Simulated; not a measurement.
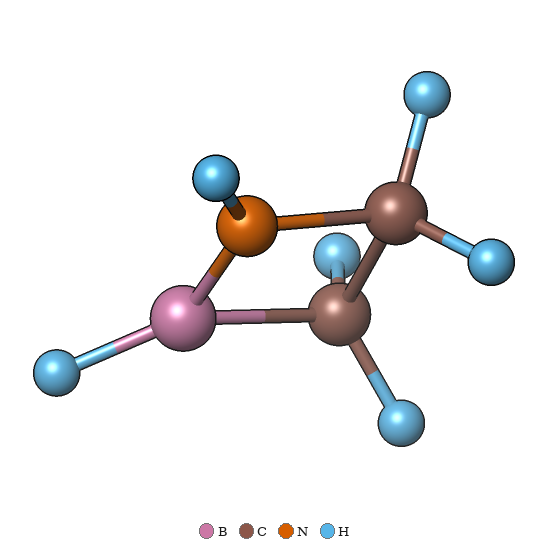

Ball-and-stick drawing of a structure. Every bond is drawn as one stick, whatever its order.

Computed geometry: PBE-D4/def2-SVP optimisation. No frequency run is at hand to confirm it as a minimum.

> Give the formula.

C₂H₆BN, 10 atoms: 2 carbon, 6 hydrogen, 1 boron and 1 nitrogen.

> How many bonds of each kind are drawn?

4 C–H, 1 C–B, 1 C–C, 1 B–H, 1 B–N, 1 C–N, 1 N–H. Sticks follow a distance rule.

Run time: the calculation behind this (10 atoms in its input) took 27 s (wall time) on 2 threads of Arm Neoverse V1. The host was shared, so the time is rough. The program was a development build.
